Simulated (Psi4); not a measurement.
Geometry relaxation, with input and output: TiH3 (part 1 of 2)

TiH3, multiplicity 2, SMILES [H][Ti]([H])[H], computed with CAM-B3LYP/6-31G*, UKS (Psi4 1.11).

The run did not end well. The geometry comes from this level: GFN2-xTB.

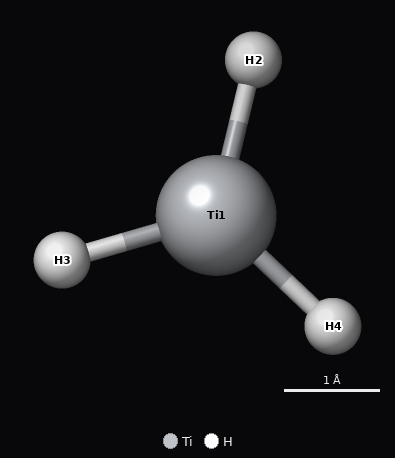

The starting structure (ball-and-stick view, seen on its broad side; atoms are numbered from 1 in the order of the input). Sticks mark near contacts.

### Input (h3ti.py)
```python
import psi4

psi4.set_memory(1600000000)
psi4.set_num_threads(1)
psi4.core.set_output_file('psi4.out', False)

molecule = psi4.geometry("""
0 2
Ti    -0.000130     0.000070     0.000140
H      1.694600    -0.027980     0.012960
H     -0.823130     1.481870    -0.017560
H     -0.871350    -1.453960     0.004460
symmetry c1
""")

options = {'reference': 'uks', 'puream': True, 'scf_type': 'pk', 'dft_radial_points': 35, 'dft_spherical_points': 110, 'g_convergence': 'gau_tight', 'geom_maxiter': 50, 'maxiter': 150}
psi4.set_options(options)

e_tot = psi4.optimize('cam-b3lyp/6-31G*', molecule=molecule)
print('E =', round(e_tot, 9))
molecule.save_xyz_file('final.xyz', False)
for k, v in sorted(psi4.core.scalar_variables().items()):
    print(f'{k:45s} {v:18.10f}')
```

Machine: 1 thread of Intel Xeon (Sapphire Rapids), 16 GiB of memory available, shared host.

Run as:
```bash
python h3ti.py
```

### What the program printed
```
gradient() will perform analytic gradient computation.

   => Loading Basis Set <=

    Name: 6-31G*
    Role: ORBITAL
    Keyword: BASIS

         ---------------------------------------------------------
                                   SCF
                              UKS Reference
                        1 Threads,   1525 MiB Core
         ---------------------------------------------------------

  ==> Geometry <==

    Molecular point group: c1
    Full point group: C1

    Geometry (in Angstrom), charge = 0, multiplicity = 2:

       Center              X                  Y                   Z               Mass
    ------------   -----------------  -----------------  -----------------  -----------------
         TI          -0.000010083902     0.000005536260     0.000011072520    47.947941980000
         H            1.694719916098    -0.028044463740     0.012831072520     1.007825032230
         H           -0.823010083902     1.481805536260    -0.017688927480     1.007825032230
         H           -0.871230083902    -1.454024463740     0.004331072520     1.007825032230

  Running in c1 symmetry.

  Rotational constants: A =      3.88218  B =      3.87993  C =      1.94053 [cm^-1]
  Rotational constants: A = 116384.90784  B = 116317.51529  C =  58175.60226 [MHz]
  Nuclear repulsion =   21.145131886059932

  Charge       = 0
  Multiplicity = 2
  Electrons    = 25
  Nalpha       = 13
  Nbeta        = 12

  ==> Algorithm <==

  SCF Algorithm Type is PK.
  DIIS enabled.
  MOM disabled.
  Fractional occupation disabled.
  Guess Type is SAD.
  Energy threshold   = 1.00e-08
  Density threshold  = 1.00e-08
  Integral threshold = 1.00e-12

  ==> Primary Basis <==

  Basis Set: 6-31G*
    Blend: 6-31G*
    Number of shells: 18
    Number of basis functions: 40
    Number of Cartesian functions: 45
    Spherical Harmonics?: true
    Max angular momentum: 3

  ==> DFT Potential <==

   => LibXC <=

    Version 7.1.2

   => Composite Functional: CAM-B3LYP <=

    CAM-B3LYP Hyb-GGA Exchange-Correlation Functional

    Deriv               =              1
    GGA                 =           TRUE
    Meta                =          FALSE

    Exchange Hybrid     =           TRUE
    MP2 Hybrid          =          FALSE

   => Exchange Functionals <=

    0.3500         Becke 88 [omega = 0.3300]
    0.4600   Short-range recipe for B88 functional - erf [omega = 0.3300]

   => Exact (HF) Exchange <=

    0.4600            HF,LR [omega = 0.3300]
    0.1900               HF

   => Correlation Functionals <=

    0.1900   Vosko, Wilk & Nusair (VWN5)
    0.8100   Lee, Yang & Parr

   => LibXC Density Thresholds  <==

    XC_HYB_GGA_XC_CAM_B3LYP:  1.00E-14

   => Molecular Quadrature <=

    Radial Scheme          =       TREUTLER
    Pruning Scheme         =           NONE
    Nuclear Scheme         =       TREUTLER

    Blocking Scheme        =         OCTREE
    BS radius alpha        =              1
    Pruning alpha          =              1
    Radial Points          =             35
    Spherical Points       =            110
    Total Points           =          15229
    Total Blocks           =            156
    Max Points             =            247
    Max Functions          =             40
    Weights Tolerance      =       1.00E-15

  ==> Integral Setup <==

  Using in-core PK algorithm.
   Calculation information:
      Number of atoms:                   4
      Number of AO shells:              18
      Number of primitives:             55
      Number of atomic orbitals:        45
      Number of basis functions:        40

      Integral cutoff                 1.00e-12
      Number of threads:                 1

  Performing in-core PK
  Using 1009830 doubles for integral storage.
  We computed 14706 shell quartets total.
  Whereas there are 14706 unique shell quartets.

  Computing range-separated integrals for PK
  We computed 14706 wK shell quartets total.
  Whereas there are 14706 wK unique shell quartets.

  ==> DiskJK: Disk-Based J/K Matrices <==

    J tasked:                  Yes
    K tasked:                  Yes
    wK tasked:                 Yes
    Omega:               3.300E-01
    Memory [MiB]:             1127
    Schwarz Cutoff:          1E-12

  Cached 100.0% of DFT collocation blocks in 0.016 [GiB].

  Minimum eigenvalue in the overlap matrix is 9.1540609554E-02.
  Reciprocal condition number of the overlap matrix is 2.8033003780E-02.
    Using symmetric orthogonalization.

  ==> Pre-Iterations <==

  SCF Guess: Superposition of Atomic Densities via on-the-fly atomic UHF (no occupation information).

   -------------------------
    Irrep   Nso     Nmo
   -------------------------
     A         40      40
   -------------------------
    Total      40      40
   -------------------------

  ==> Iterations <==

                        Total Energy        Delta E     RMS |[F,P]|

   @UKS iter SAD:  -850.40196158427671   -8.50402e+02   0.00000e+00
   @UKS iter   1:  -851.04179962309206   -6.39838e-01   4.90561e-03 ADIIS/DIIS
   @UKS iter   2:  -851.05309443264935   -1.12948e-02   3.84717e-03 ADIIS/DIIS
   @UKS iter   3:  -851.06806871296590   -1.49743e-02   1.19061e-03 ADIIS/DIIS
   @UKS iter   4:  -851.06969276316136   -1.62405e-03   1.15702e-04 ADIIS/DIIS
   @UKS iter   5:  -851.06978889082291   -9.61277e-05   6.05100e-05 DIIS
   @UKS iter   6:  -851.06982466768466   -3.57769e-05   3.42877e-05 DIIS
   @UKS iter   7:  -851.06983287393336   -8.20625e-06   1.40676e-05 DIIS
   @UKS iter   8:  -851.06983438327018   -1.50934e-06   3.85613e-06 DIIS
   @UKS iter   9:  -851.06983452432712   -1.41057e-07   1.81205e-06 DIIS
[... 27 lines of further cycles ...]
   @UKS iter  37:  -851.06982282789352   -8.98126e-12   2.17320e-07 DIIS
   @UKS iter  38:  -851.06982282793183   -3.83125e-11   1.97082e-07 DIIS
   @UKS iter  39:  -851.06982282495198    2.97985e-09   6.99366e-07 DIIS
   @UKS iter  40:  -851.06982282916135   -4.20937e-09   1.77385e-07 DIIS
   @UKS iter  41:  -851.06982282972444   -5.63091e-10   1.69097e-07 DIIS
   @UKS iter  42:  -851.06982282014519    9.57925e-09   1.21575e-07 DIIS
   @UKS iter  43:  -851.06982281712453    3.02066e-09   8.16351e-08 DIIS
   @UKS iter  44:  -851.06982281671878    4.05748e-10   5.63801e-08 DIIS
   @UKS iter  45:  -851.06982281665091    6.78710e-11   3.83726e-08 DIIS
   @UKS iter  46:  -851.06982281665114   -2.27374e-13   7.67608e-09 DIIS
  Energy and wave function converged.

  ==> Post-Iterations <==

   Electrons on quadrature grid:
      Nalpha   =   12.9992988351 ; deviation = -7.012e-04
      Nbeta    =   11.9993098996 ; deviation = -6.901e-04
      Ntotal   =   24.9986087347 ; deviation = -1.391e-03

   @Spin Contamination Metric:   1.018775166E-02
   @S^2 Expected:                7.500000000E-01
   @S^2 Observed:                7.601877517E-01
   @S   Expected:                5.000000000E-01
   @S   Observed:                5.000000000E-01

    Orbital Energies [Eh]
    ---------------------

    Alpha Occupied:

       1A   -178.954877     2A    -20.005316     3A    -16.725691
       4A    -16.722761     5A    -16.714936     6A     -2.499391
       7A     -1.619636     8A     -1.603764     9A     -1.599720
      10A     -0.384017    11A     -0.347778    12A     -0.344043
      13A     -0.305705

    Alpha Virtual:

      14A     -0.057324    15A     -0.038975    16A     -0.027377
      17A     -0.023656    18A     -0.003180    19A      0.082541
      20A      0.099631    21A      0.100669    22A      0.150024
      23A      0.196237    24A      0.249147    25A      0.249911
      26A      0.839590    27A      0.862292    28A      0.891037
      29A      0.898828    30A      0.907056    31A      1.050157
      32A      1.176681    33A      1.177805    34A      2.070802
      35A      2.071597    36A      2.074991    37A      2.090583
      38A      2.113620    39A      2.120136    40A      2.205544

    Beta Occupied:

       1A   -178.954873     2A    -19.993864     3A    -16.722043
       4A    -16.710345     5A    -16.701859     6A     -2.458726
       7A     -1.587889     8A     -1.561556     9A     -1.538803
      10A     -0.385828    11A     -0.345903    12A     -0.340015

    Beta Virtual:

      13A     -0.042189    14A     -0.020129    15A     -0.012423
      16A     -0.011783    17A     -0.000714    18A      0.022924
      19A      0.084895    20A      0.103338    21A      0.105541
      22A      0.156884    23A      0.200135    24A      0.252871
      25A      0.258113    26A      0.872418    27A      0.894215
      28A      0.901105    29A      0.903626    30A      0.907631
      31A      1.051194    32A      1.182814    33A      1.184077
      34A      2.089573    35A      2.112468    36A      2.120058
      37A      2.131056    38A      2.132215    39A      2.166398
      40A      2.221065

    Final Occupation by Irrep:
              A
    DOCC [    12 ]
    SOCC [     1 ]
    NA   [    13 ]
    NB   [    12 ]

  @UKS Final Energy:  -851.06982281665114

   => Energetics <=

    Nuclear Repulsion Energy =             21.1451318860599322
    One-Electron Energy =               -1206.3850122047660989
    Two-Electron Energy =                 367.3249115072140967
    DFT Exchange-Correlation Energy =     -33.1548540051591161
    Empirical Dispersion Energy =           0.0000000000000000
    VV10 Nonlocal Energy =                  0.0000000000000000
    Total Energy =                       -851.0698228166511399

  UHF NO Occupations:
  HONO-2 :   11  A 1.9982157
  HONO-1 :   12  A 1.9970513
  HONO-0 :   13  A 1.0000000
  LUNO+0 :   14  A 0.0029487
  LUNO+1 :   15  A 0.0017843
  LUNO+2 :   16  A 0.0002260
  LUNO+3 :   17  A 0.0000687

Computation Completed

Properties will be evaluated at   0.000000,   0.000000,   0.000000 [a0]

Properties computed using the SCF density matrix

 Multipole Moments:

 ------------------------------------------------------------------------------------
     Multipole            Electronic (a.u.)      Nuclear  (a.u.)        Total (a.u.)
 ------------------------------------------------------------------------------------

 L = 1.  Multiply by 2.5417464519 to convert [e a0] to [Debye]
 Dipole X            :          0.0764096            0.0004874            0.0768970
 Dipole Y            :          0.0027890           -0.0002676            0.0025215
 Dipole Z            :          0.0016051           -0.0005351            0.0010699
 Magnitude           :                                                    0.0769457

 ------------------------------------------------------------------------------------

	total time  =          3 seconds =       0.05 minutes

         ------------------------------------------------------------
                                   SCF GRAD
         ------------------------------------------------------------

  ==> Geometry <==

    Molecular point group: c1
    Full point group: C1

    Geometry (in Angstrom), charge = 0, multiplicity = 2:

       Center              X                  Y                   Z               Mass
    ------------   -----------------  -----------------  -----------------  -----------------
         TI          -0.000010083902     0.000005536260     0.000011072520    47.947941980000
         H            1.694719916098    -0.028044463740     0.012831072520     1.007825032230
         H           -0.823010083902     1.481805536260    -0.017688927480     1.007825032230
         H           -0.871230083902    -1.454024463740     0.004331072520     1.007825032230

  Nuclear repulsion =   21.145131886059932

  ==> Basis Set <==

  Basis Set: 6-31G*
    Blend: 6-31G*
    Number of shells: 18
    Number of basis functions: 40
    Number of Cartesian functions: 45
    Spherical Harmonics?: true
    Max angular momentum: 3

  ==> DirectJKGrad: Integral-Direct SCF Gradients <==
```

Time and hardware: the Psi4 run behind this (4 atoms in its input) lasted 14 s of wall time on one thread of Intel Xeon Platinum 8488C (Sapphire Rapids). The machine was shared with other jobs, which can slow a run.
